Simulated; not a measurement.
## Re chain started as a strip of triangles: one chain at several levels of theory

Aim: how far do the period, the moment and the conductance of the Re chain started as a strip of triangles depend on the functional, the datasets and spin-orbit coupling, and at what cost?

Program: an electronic-structure code. Level of theory: DFT PBE, plane waves, PAW; relaxation of a chain's period, in the first sound run; inputs show where later runs differ. Results are calculated unless marked as measured.

## (1) The starting structure

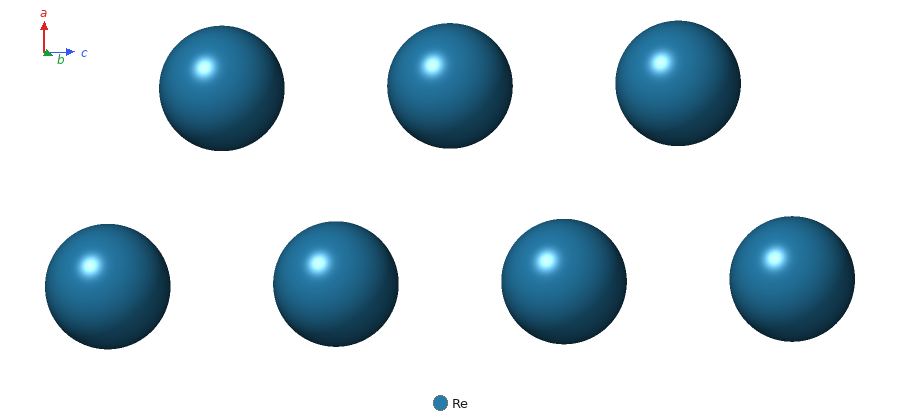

The cell as given, from the side, with the c axis across the page (rhenium blue). 1×1×3 cells are drawn. Some periodic images of atoms are drawn too.

The cell holds 2 atoms: 2 Re. Cell: a = 9.000 Å, b = 7.500 Å, c = 2.955 Å, α = 90.0°, β = 90.0°, γ = 90.0°. Vacuum lies along a and b. The structure's axis is c.

Structure file:

```cif
data_structure
_symmetry_space_group_name_H-M 'P 1'
_symmetry_Int_Tables_number 1
_cell_length_a 9.0000
_cell_length_b 7.5000
_cell_length_c 2.9551
_cell_angle_alpha 90.000
_cell_angle_beta 90.000
_cell_angle_gamma 90.000
_cell_volume 199.47
loop_
_atom_site_label
_atom_site_type_symbol
_atom_site_fract_x
_atom_site_fract_y
_atom_site_fract_z
_atom_site_occupancy
Re1 Re 0.35974 0.50000 0.00000 1
Re2 Re 0.64026 0.50000 0.50000 1
```

## (2) The relaxed wire, level PBE, cutoff 420 eV

Band widths follow the bond lengths, so the chain is relaxed first. The atoms and the third cell vector are free; the box across stays fixed as vacuum. Moments are seeded so that a magnetic state can form if it lies lower. A Fermi-Dirac smearing is set since the result may be a metal. The pressure printed is a third of the stress's trace over the whole box, vacuum included; only the stress along the axis is relaxed.

Contents of input.yaml:

```yaml
crystal:
  lattice:
    - [9.0, 0.0, 0.0]
    - [0.0, 7.5, 0.0]
    - [0.0, 0.0, 2.95507]
  atoms:
    - { symbol: Re, position: [0.359737778, 0.5, 0.0], spin: 2.0 }
    - { symbol: Re, position: [0.640262222, 0.5, 0.5], spin: 2.0 }
magnetization:
  spin_polarized: true
kpoints:
  mp_grid: { grid: [1, 1, 28] }
scf:
  occupations: { method: fermi_dirac, width: 0.05 }
hamiltonian:
  xc: pbe
relax:
  cell: { fix: [a, b, alpha, beta, gamma] }
  max_steps: 60
```

Launch:

```
$ dft run input.yaml --threads 4 --pin off --max-ram 8192MiB --backend cpu --events-out ev --progress --plain --runs-dir out
```

Numbers of over 12 decimals in the logs are rounded to 6 here.

Output:

```text
Engine: dft, x86_64-unknown-linux-gnu
Pseudopotentials: kind: paw
Pseudopotential: Re, paw, valence charge 15, recommended cutoff 420 eV (normal), Re.paw
Functional definition: PBE
  parameter kappa = 0.804
  parameter beta = 0.066725
  exchange = pbe_x(kappa = kappa, mu = beta*pi^2/3)
  correlation = pbe_c(beta = beta)
Crystal: 2 atoms, lattice volume = 199.467 Å³
Basis set: ecut = 420 eV, 3871 PW (Γ), exchange–correlation on 128×108×40 points (8 copies of the dense FFT grid, shifted against one another)
Bands: 21, of which v1, the nominal top of the filled ones, is band 15 counted from 1 (14 counted from 0)
Symmetry: 8 space group operations
Space group: Pmma (ITA 51), of the structure as read, at distance tolerance 5.8e-5 Å
Magnetic group: BNS 51.289 (UNI 387), of the structure as read, at distance tolerance 5.8e-5 Å
k-points: 15 of 28
Non-local potential: Re, projectors of the file, l = 0: 3, l = 1: 2, l = 2: 2, l = 3: 1
PAW form: soft (Blöchl's): semilocal exchange-correlation on the pseudo side does not see the compensation charge
PAW one-centre angular grid: Re, 590 points (default); XC on 64 Gauss nodes
Initial density: superposition of atomic densities (neutral atoms: chi_scale 0, normalization atom)
Starting moments: Σ|m| = 4 μB on 2 of 2 sites
Initial wavefunctions: pseudopotential atomic-orbital guess
Functional: x = pbe(κ = 0.804, μ = 0.219515), c = pbe(β = 0.066725)
SCF iter   1: F=—  HF=-21725.751291 eV  |F-HF|=—  |Δ(HF+E_count)|=         —  Δρ=1.68e-2 (↑1.45e-2 ↓1.68e-2)  dr2=3.09e0  dr2_m=2.42e-1  M=3.780 μB ∫|m|=3.780 μB  β_m=0.30  ethr=3.10e-3  ⟨swp⟩=5.7  Hψ=2797  notcnv=0
Mixer restart at iter 1: flushing history
preconditioner: auto → LDOS  [metal: Δε(μ)=0.004 eV  Ē_g=3.372 eV  σ=0.050 eV  W_gap=0.02  n_scr=20 (ndim 8)  ℏωp=9.8 eV  f_vac=0.563  D(μ)=4.95/eV (n_scr^D=22)]
spin=Collinear: LDOS preconditioning applied to the charge; magnetization (m = ρ↑ − ρ↓) channel mixes plain (no charge-response kernel on spin).
SCF iter   2: F=—  HF=-21725.388192 eV  |F-HF|=—  |Δ(HF+E_count)|=   3.63e-1  Δρ=1.20e-2 (↑1.02e-2 ↓1.20e-2)  dr2=8.86e-1  dr2_m=1.47e-1  M=3.825 μB ∫|m|=3.826 μB  β_m=0.48  ethr=3.10e-3  ⟨swp⟩=2.1  Hψ=1239  notcnv=0  defer=2
SCF iter   3: F=—  HF=-21725.404347 eV  |F-HF|=—  |Δ(HF+E_count)|=   1.62e-2  Δρ=5.07e-3 (↑5.07e-3 ↓5.03e-3)  dr2=5.81e-2  dr2_m=3.24e-2  M=3.882 μB ∫|m|=3.890 μB  β_m=0.69  ethr=2.95e-3  ⟨swp⟩=2.1  Hψ=1005  notcnv=0  defer=2
SCF iter   4: F=—  HF=-21725.485423 eV  |F-HF|=—  |Δ(HF+E_count)|=         —  Δρ=2.26e-3 (↑2.26e-3 ↓1.91e-3)  dr2=9.56e-3  dr2_m=5.28e-3  M=4.071 μB ∫|m|=4.090 μB  β_m=0.69  ethr=1.94e-4  ⟨swp⟩=3.1  Hψ=1363  notcnv=0
Mixer restart at iter 4: flushing history
SCF iter   5: F=—  HF=-21725.492207 eV  |F-HF|=—  |Δ(HF+E_count)|=   6.78e-3  Δρ=1.47e-3 (↑1.47e-3 ↓1.18e-3)  dr2=4.17e-3  dr2_m=2.29e-3  M=4.142 μB ∫|m|=4.164 μB  β_m=0.79  ethr=3.19e-5  ⟨swp⟩=2.3  Hψ=1047  notcnv=0
SCF iter   6: F=—  HF=-21725.495762 eV  |F-HF|=—  |Δ(HF+E_count)|=   3.56e-3  Δρ=3.87e-4 (↑3.87e-4 ↓2.47e-4)  dr2=1.70e-3  dr2_m=7.15e-5  M=4.245 μB ∫|m|=4.271 μB  β_m=0.72  ethr=1.39e-5  ⟨swp⟩=2.6  Hψ=1230  notcnv=0
SCF iter   7: F=—  HF=-21725.495418 eV  |F-HF|=—  |Δ(HF+E_count)|=   3.44e-4  Δρ=2.06e-4 (↑1.61e-4 ↓2.06e-4)  dr2=7.38e-5  dr2_m=3.68e-5  M=4.260 μB ∫|m|=4.287 μB  β_m=0.86  ethr=5.67e-6  ⟨swp⟩=2.1  Hψ=977  notcnv=0
SCF iter   8: F=—  HF=-21725.495478 eV  |F-HF|=—  |Δ(HF+E_count)|=   6.04e-5  Δρ=9.48e-5 (↑9.48e-5 ↓7.54e-5)  dr2=1.48e-5  dr2_m=1.06e-5  M=4.255 μB ∫|m|=4.282 μB  β_m=0.80  ethr=2.46e-7  ⟨swp⟩=2.0  Hψ=1023  notcnv=0
SCF iter   9: F=—  HF=-21725.495486 eV  |F-HF|=—  |Δ(HF+E_count)|=   7.92e-6  Δρ=3.35e-5 (↑3.35e-5 ↓2.91e-5)  dr2=8.03e-7  dr2_m=1.58e-6  M=4.260 μB ∫|m|=4.288 μB  β_m=0.90  ethr=4.93e-8  ⟨swp⟩=2.2  Hψ=895  notcnv=0
SCF iter  10: F=—  HF=-21725.495489 eV  |F-HF|=—  |Δ(HF+E_count)|=   2.85e-6  Δρ=1.16e-5 (↑1.16e-5 ↓1.09e-5)  dr2=1.11e-7  dr2_m=1.98e-7  M=4.263 μB ∫|m|=4.291 μB  β_m=0.95  ethr=2.68e-9  ⟨swp⟩=2.4  Hψ=1110  notcnv=0
SCF iter  11: F=—  HF=-21725.495490 eV  |F-HF|=—  |Δ(HF+E_count)|=   5.81e-7  Δρ=4.53e-6 (↑4.53e-6 ↓3.77e-6)  dr2=1.84e-8  dr2_m=2.69e-8  M=4.265 μB ∫|m|=4.293 μB  β_m=0.98  ethr=3.70e-10  ⟨swp⟩=3.0  Hψ=1283  notcnv=0
SCF iter  12: F=-21725.495490 eV  HF=-21725.495490 eV  |F-HF|=7.42e-10  |Δ(HF+E_count)|=   2.02e-8  Δρ=6.97e-7 (↑6.97e-7 ↓3.70e-7)  dr2=1.72e-9  dr2_m=2.49e-10  M=4.266 μB ∫|m|=4.294 μB  ethr=6.12e-11  ⟨swp⟩=1.6  Hψ=2129  notcnv=0
SCF 1 converged in 12 iterations: F = -21725.495490 eV  dr2 = 1.72e-9
  greatest PAW one-centre occupation: 1.000 electrons in one spin orbital (limit 2), on the Re atom at site 1 (counted from 0), in its partial waves of l = 0
relax step   1: F+E_penalty+E_count = -21725.49548974 eV  Δ(F+E_penalty+E_count) = +0.000e0 eV  max|allowed force component| = 3.435e0 eV/Å  Δτ_max = 0.0000 Å  P = -6.712 GPa  Ω = 199.467 Å³  fix = [a, b, alpha, beta, gamma]  reactions: a -6.769, b -0.120 GPa  (12 SCF iters, dr2 threshold 1.00e-7 eV, accepted)
Crystal: 2 atoms, lattice volume = 192.574 Å³
Basis set: ecut = 420 eV, 3771 PW (Γ), exchange–correlation on 128×108×40 points (8 copies of the dense FFT grid, shifted against one another)
Initial density: handed on by an earlier stage of this run
Starting moments: Σ|m| = 4 μB on 2 of 2 sites; this step starts from the density that it was given
Initial wavefunctions: those handed on with the density
iter 1 solved again at ethr=2.31e-3 eV; its pass at ethr=3.10e-3 eV (dr2=6.93e-1 eV) is discarded
SCF iter   1: F=—  HF=-21727.555259 eV  |F-HF|=—  |Δ(HF+E_count)|=         —  Δρ=1.99e-2 (↑1.99e-2 ↓1.65e-2)  dr2=7.05e-1  dr2_m=4.68e-1  M=2.770 μB ∫|m|=2.812 μB  β_m=0.30  ethr=2.31e-3  ⟨swp⟩=1.0  Hψ=3735  notcnv=0
preconditioner: auto → LDOS  [metal: Δε(μ)=0.038 eV  Ē_g=3.933 eV  σ=0.050 eV  W_gap=0.19  n_scr=20 (ndim 8)  ℏωp=10.0 eV  f_vac=0.611  D(μ)=3.01/eV (n_scr^D=16)]
spin=Collinear: LDOS preconditioning applied to the charge; magnetization (m = ρ↑ − ρ↓) channel mixes plain (no charge-response kernel on spin).
SCF iter   2: F=—  HF=-21727.453804 eV  |F-HF|=—  |Δ(HF+E_count)|=   1.01e-1  Δρ=1.39e-2 (↑1.39e-2 ↓1.10e-2)  dr2=1.49e-1  dr2_m=2.32e-1  M=2.795 μB ∫|m|=2.832 μB  β_m=0.51  ethr=2.31e-3  ⟨swp⟩=2.5  Hψ=954  notcnv=0
SCF iter   3: F=—  HF=-21727.461196 eV  |F-HF|=—  |Δ(HF+E_count)|=   7.39e-3  Δρ=4.05e-3 (↑4.05e-3 ↓3.50e-3)  dr2=1.00e-2  dr2_m=2.25e-2  M=2.732 μB ∫|m|=2.762 μB  β_m=0.61  ethr=4.96e-4  ⟨swp⟩=2.4  Hψ=1136  notcnv=0
[...]
relax step   4: F+E_penalty+E_count = -21728.27502608 eV  Δ(F+E_penalty+E_count) = -2.946e-1 eV  max|allowed force component| = 3.723e-1 eV/Å  Δτ_max = 0.0237 Å  P = +2.051 GPa  Ω = 194.629 Å³  energy of the carried Pulay correction = +5.747e-4 eV  fix = [a, b, alpha, beta, gamma]  reactions: a +0.734, b -0.268 GPa  (7 SCF iters, dr2 threshold 2.00e-7 eV, accepted)
[...]
relax step   5: F+E_penalty+E_count = -21728.44642292 eV  Δ(F+E_penalty+E_count) = -1.714e-1 eV  max|allowed force component| = 1.872e0 eV/Å  Δτ_max = 0.0548 Å  P = +2.170 GPa  Ω = 204.357 Å³  energy of the carried Pulay correction = -5.669e-4 eV  fix = [a, b, alpha, beta, gamma]  reactions: a +2.549, b -0.272 GPa  (9 SCF iters, dr2 threshold 2.00e-7 eV, accepted)
[...]
relax step   6: F+E_penalty+E_count = -21728.55692769 eV  Δ(F+E_penalty+E_count) = -1.105e-1 eV  max|allowed force component| = 2.153e-1 eV/Å  Δτ_max = 0.0017 Å  P = -0.135 GPa  Ω = 213.284 Å³  energy of the carried Pulay correction = -1.567e-3 eV  fix = [a, b, alpha, beta, gamma]  reactions: a -0.054, b -0.269 GPa  (8 SCF iters, dr2 threshold 2.00e-7 eV, accepted)
[...]
relax step   7: F+E_penalty+E_count = -21728.55763228 eV  Δ(F+E_penalty+E_count) = -7.046e-4 eV  max|allowed force component| = 4.945e-2 eV/Å  Δτ_max = 0.0066 Å  P = -0.009 GPa  Ω = 214.197 Å³  energy of the carried Pulay correction = -1.667e-3 eV  fix = [a, b, alpha, beta, gamma]  reactions: a +0.257, b -0.268 GPa  (8 SCF iters, dr2 threshold 2.00e-7 eV, accepted)
[...]
relax step   8: F+E_penalty+E_count = -21728.55777117 eV  Δ(F+E_penalty+E_count) = -1.389e-4 eV  max|allowed force component| = 5.892e-4 eV/Å  Δτ_max = 0.0018 Å  P = -0.020 GPa  Ω = 213.830 Å³  energy of the carried Pulay correction = -1.627e-3 eV  fix = [a, b, alpha, beta, gamma]  reactions: a +0.200, b -0.268 GPa  (7 SCF iters, dr2 threshold 1.53e-7 eV, accepted)
Basis set: ecut = 420 eV, 4217 PW (Γ), exchange–correlation on 128×108×48 points (8 copies of the dense FFT grid, shifted against one another)
Initial wavefunctions: pseudopotential atomic-orbital guess (no wavefunctions were taken with the density)
iter 1 solved again at ethr=3.16e-7 eV; its pass at ethr=3.10e-3 eV (dr2=9.48e-5 eV) is discarded
SCF iter   1: F=—  HF=-21728.559955 eV  |F-HF|=—  |Δ(HF+E_count)|=         —  Δρ=5.53e-5 (↑5.53e-5 ↓5.45e-5)  dr2=3.64e-6  dr2_m=1.84e-8  M=0.974 μB ∫|m|=0.983 μB  β_m=0.65  ethr=3.16e-7  ⟨swp⟩=3.6  Hψ=4872  notcnv=0
preconditioner: auto → LDOS  [metal: Δε(μ)=0.024 eV  Ē_g=4.570 eV  σ=0.050 eV  W_gap=0.12  n_scr=10 (ndim 8)  ℏωp=9.5 eV  f_vac=0.630  D(μ)=2.89/eV (n_scr^D=10)]
spin=Collinear: LDOS preconditioning applied to the charge; magnetization (m = ρ↑ − ρ↓) channel mixes plain (no charge-response kernel on spin).
SCF iter   2: F=—  HF=-21728.560009 eV  |F-HF|=—  |Δ(HF+E_count)|=   5.40e-5  Δρ=1.84e-5 (↑1.84e-5 ↓1.80e-5)  dr2=5.34e-7  dr2_m=2.49e-9  M=0.974 μB ∫|m|=0.983 μB  β_m=0.57  ethr=1.21e-8  ⟨swp⟩=2.4  Hψ=1137  notcnv=0
SCF iter   3: F=—  HF=-21728.560021 eV  |F-HF|=—  |Δ(HF+E_count)|=   1.11e-5  Δρ=4.59e-6 (↑4.41e-6 ↓4.59e-6)  dr2=1.19e-7  dr2_m=2.88e-10  M=0.974 μB ∫|m|=0.982 μB  β_m=0.67  ethr=1.78e-9  ⟨swp⟩=2.1  Hψ=887  notcnv=0
SCF iter   4: F=—  HF=-21728.560021 eV  |F-HF|=—  |Δ(HF+E_count)|=   7.77e-7  Δρ=1.58e-6 (↑1.24e-6 ↓1.58e-6)  dr2=2.04e-8  dr2_m=3.22e-10  M=0.974 μB ∫|m|=0.982 μB  β_m=0.72  ethr=3.97e-10  ⟨swp⟩=2.0  Hψ=797  notcnv=0
SCF iter   5: F=—  HF=-21728.560021 eV  |F-HF|=—  |Δ(HF+E_count)|=   4.21e-9  Δρ=5.61e-7 (↑3.01e-7 ↓5.61e-7)  dr2=2.79e-9  dr2_m=1.42e-10  M=0.974 μB ∫|m|=0.982 μB  β_m=0.83  ethr=6.79e-11  ⟨swp⟩=2.0  Hψ=854  notcnv=0
SCF iter   6: F=—  HF=-21728.560021 eV  |F-HF|=—  |Δ(HF+E_count)|=   2.55e-9  Δρ=2.24e-7 (↑2.24e-7 ↓1.75e-7)  dr2=2.48e-10  dr2_m=1.80e-11  M=0.974 μB ∫|m|=0.982 μB  β_m=0.76  ethr=9.29e-12  ⟨swp⟩=2.0  Hψ=858  notcnv=0
SCF iter   7: F=—  HF=-21728.560029 eV  |F-HF|=—  |Δ(HF+E_count)|=   8.16e-6  Δρ=1.35e-7 (↑1.35e-7 ↓8.87e-8)  dr2=2.87e-10  dr2_m=7.32e-12  M=0.974 μB ∫|m|=0.982 μB  β_m=0.76  ethr=1.00e-12  ⟨swp⟩=4.0  Hψ=1364  notcnv=0
SCF iter   8: F=—  HF=-21728.560029 eV  |F-HF|=—  |Δ(HF+E_count)|=   5.13e-9  Δρ=7.91e-8 (↑7.91e-8 ↓5.34e-8)  dr2=9.09e-11  dr2_m=3.87e-12  M=0.974 μB ∫|m|=0.982 μB  β_m=0.88  ethr=1.00e-12  ⟨swp⟩=2.6  Hψ=827  notcnv=0
SCF iter   9: F=-21728.560029 eV  HF=-21728.560029 eV  |F-HF|=9.09e-11  |Δ(HF+E_count)|=   4.39e-9  Δρ=1.26e-8 (↑1.21e-8 ↓1.26e-8)  dr2=1.91e-12  dr2_m=1.42e-13  M=0.974 μB ∫|m|=0.982 μB  ethr=1.00e-12  ⟨swp⟩=4.8  Hψ=2802  notcnv=0
SCF 9 converged in 9 iterations: F = -21728.560029 eV  dr2 = 1.91e-12
relax step   9: F+E_penalty+E_count = -21728.56002946 eV  Δ(F+E_penalty+E_count) = -2.258e-3 eV  max|allowed force component| = 1.975e-3 eV/Å  Δτ_max = 0.0000 Å  P = -0.012 GPa  Ω = 213.830 Å³  fix = [a, b, alpha, beta, gamma]  reactions: a +0.205, b -0.264 GPa  stress off target by 2.27e-2 GPa on what of the cell is left free  SCF on the basis re-selected at this cell (its energy is not comparable with the rows above)  (9 SCF iters)
basis re-selected at this cell: Δ(F+E_penalty+E_count) = -2.258e-3 eV, ΔP = +0.008 GPa vs the last step (what re-selecting the basis moved, of the pressure what is left beyond the Pulay correction that the steps carried, after the strain that the cell walked since its last selection, with what the two solves' SCF thresholds leave and, on support functions, any second-order correction that the steps lacked; it is no measure of the basis error at this ecutwfc). The dense FFT grid was sized anew with the basis: this SCF ran on 64×54×24 points, the steps before it on 64×54×20, so part of this shift can come from that change (see relax.cell in the input reference). [rest of the remark cut]
SCF converged after 9 iterations
Magnetization: 0.9739 μB (15.4870 up, 14.5130 down)
Absolute magnetization: 0.9830 μB (∫|ρ↑−ρ↓|, with the PAW one-centre terms)
Spin contamination: 0.0156 ħ² per cell (⟨S²⟩ above its minimum at these occupations)
Per-site moments (μB) at R_I (Å): [(0.215766, 0.922608), (0.215766, 0.922608)]
Free energy (F): -21728.560029 eV
Harris-Foulkes:  -21728.560029 eV  (|F-HF|=9.09e-11)
Internal energy: -21728.535903 eV  (E = F + TS)
E sigma→0 (E₀):  -21728.547966 eV
Entropy (-TS):   -0.024127 eV (-12.063 meV/atom)
Fermi energy:    -0.085796 eV
--- Per-component energies (eV) ---
  E_band       = -871.309249
  E_kinetic    = 1071.649882
  E_local      = -7899.697231  (includes V_loc(G=0)·N_el)
  E_nonlocal   = 109.131502
  E_hartree    = 3367.043409
  E_xc         = -798.339506
  E_vxc        = -595.289991  (∫ρ·V_xc dr)
  E_paw        = -17321.292501  (= ΣΔE_a)
  E_vpaw       = -291.190155  (= ΣTr[D̂ρ^β])
  E_aug_tail   = -0.000149  (compensation charges beyond the density's cutoff)
  E_ewald      = -257.031310
  E_smearing   = -0.024127  (= −TS)
  E_closure    = -0.000000  (closes the sum)
  Σ components = -21728.560029   (vs F -21728.560029, Δ=0.00e0)
--- Forces (eV/Å), atoms counted from 1 ---
  atom   1  Re     0.00197521     0.00000000     0.00000000
  atom   2  Re    -0.00197521     0.00000000     0.00000000
  max |Σ_I F_I| component: 4.34e-19 eV/Å
--- Stress (GPa, compression-positive) ---
        0.204518       0.000000       0.000000
        0.000000      -0.264306       0.000000
        0.000000       0.000000       0.022671
  P = ⅓ Tr σ = -0.0124 GPa (-0.124 kbar)
--- Relaxed structure (8 steps of the walk, 8 accepted, 1 SCFs on fresh bases) ---
  F+E_penalty+E_count = -21728.56002946 eV   max|allowed force component| = 1.975e-3 eV/Å   (the final SCF, on the basis selected at the relaxed cell)
  cell:  # Å, volume = 213.8301 Å³
    - [9.0, 0.0, 0.0]
    - [0.0, 7.5, 0.0]
    - [0.0, 0.0, 3.167854]
  atoms:
    - { symbol: Re, position: [0.412270, 0.5, 0.0] }
    - { symbol: Re, position: [0.587730, 0.5, 0.500000] }
```

Elapsed: 11 s, on 4 threads of AMD EPYC 9R45, shared host; peak memory 0.61 GiB; 32 s of CPU time.

Step by step:

```csv
step,energy less that of the first step (eV),largest force component (eV/Å),pressure (GPa),volume (Å³)
1,0.0000,3.4352,-6.71,199.47
2,-1.9783,2.9063,-5.30,192.57
3,-2.4849,1.0004,3.12,187.46
4,-2.7795,0.3723,2.05,194.63
5,-2.9509,1.8720,2.17,204.36
6,-3.0614,0.2153,-0.13,213.28
7,-3.0621,0.0495,-0.01,214.20
8,-3.0623,0.0006,-0.02,213.83
9*,-3.0645,0.0020,-0.01,213.83
```

Relaxation steps marked * repeat the geometry before them on a plane-wave basis chosen anew for their cell, so energy and pressure can jump there.

Forces are held to the 8 operations that the run works with; a distortion that breaks them can't arise in this run.

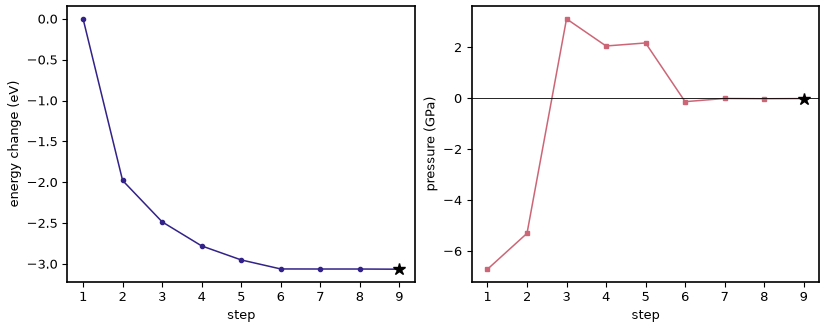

Energy and pressure along the relaxation. Stars mark steps on a basis chosen anew.

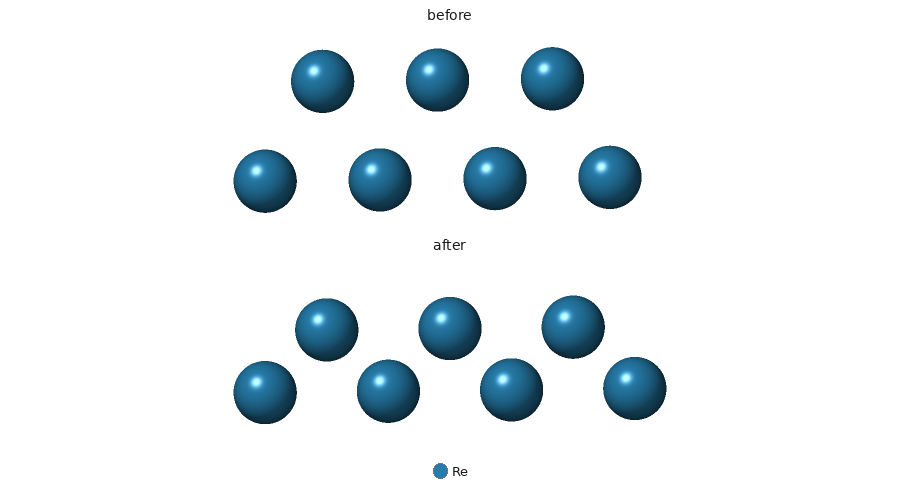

The structure before and after the relaxation, drawn at the same scale.

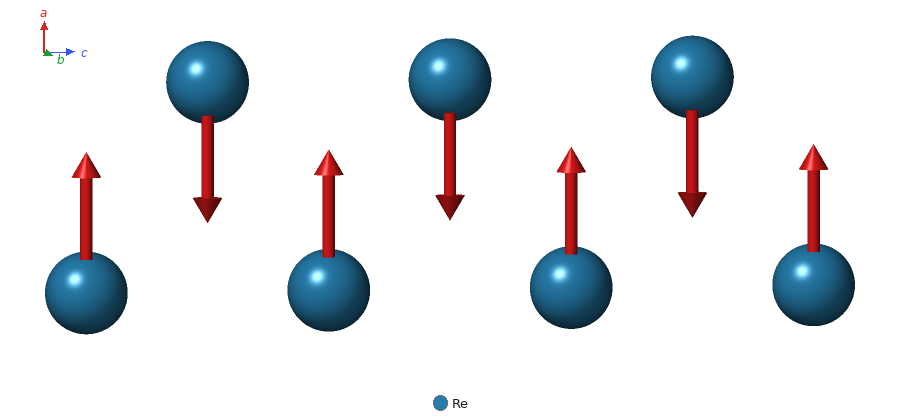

Displacements in the relaxation, exaggerated, measured against the changing cell; the longest in the cell stands for 0.47 Å. 1×1×3 cells are drawn. Some periodic images of atoms are drawn too.

| cell as run | before | after | change |
| --- | --- | --- | --- |
| c (Å) | 2.955 | 3.168 | +7.2 % |

The atoms that moved most (Å, along periodic axes as changes of fractional coordinates times the final cell, across vacuum about the mean position):

```csv
atom,dx,dy,dz,length
Re1,0.473,0.000,0.000,0.473
Re2,-0.473,0.000,0.000,0.473
```

Final coordinates:

```xyz
2
Lattice="9.0000 0.0000 0.0000 0.0000 7.5000 0.0000 0.0000 0.0000 3.1679" Properties=species:S:1:pos:R:3
Re    3.7104    3.7500    0.0000
Re    5.2896    3.7500    1.5839
```

Numbers from this step:

```yaml
energy_at_zero_smearing: -21728.5480 eV
total_moment: 0.9739 μB
absolute_moment: 0.9830 μB
cell_length_along_the_wire: 3.168 Å
```

(Part 1 of 4 ends here.)

[Logs are printed without paths, hosts, clocks, repeated set-up lines and the standing remarks that a program may print on its own settings, such as how far it seeks lower states.]

[Hosts, paths, dates, database ids (printed as entryN), source tags and the programs' standing remarks are cut or masked in the printed files.]
